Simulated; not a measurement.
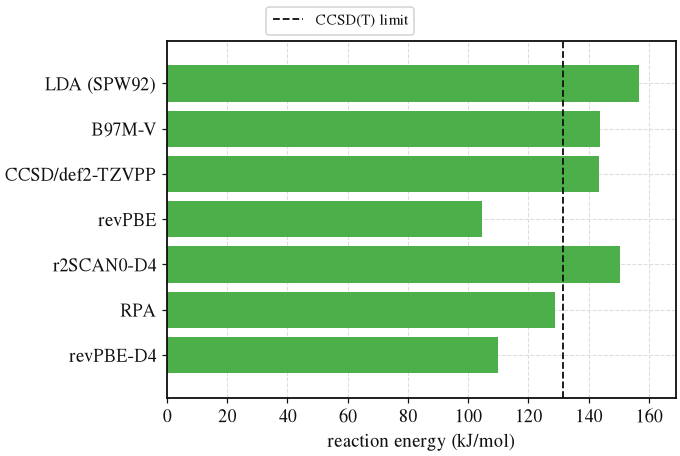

Electronic reaction energy of GeH₃F ([F][GeH3]) → GeHF ([F][GeH]) [singlet] + H₂ ([H][H]) (SMILES in brackets) at several levels (functionals in def2-TZVPP unless a basis is named), isolated molecules at PBE0-D4 triple-zeta geometries, minima by their frequencies, no zero-point or thermal terms. The line is frozen-core CCSD(T) at the basis limit (MP2 extrapolated from triple and quadruple zeta, plus CCSD(T) less MP2 in a smaller set). RPA holds a correlation term that converges slowly with the basis, so part of the distance to the limit is basis error. No dispersion term is added to revPBE. The distance of CCSD/def2-TZVPP to the limit includes basis error. The limit lies 10.5 kJ/mol from CCSD(T)/def2-TZVPP, so the line itself is uncertain by a part of that.

Question: Which level comes closest to the line (CCSD(T) limit), and which misses most?

Answer: Closest RPA (128.9 kJ/mol), against 131.4 kJ/mol; farthest revPBE (104.7 kJ/mol).

Question: What range do the values span, the line included?

Answer: From 104.7 kJ/mol (revPBE) to 156.6 kJ/mol (LDA (SPW92)).

Note: no scalar relativity up to krypton; outer-core shells are correlated without core-valence functions, which makes the correlated values less sure.
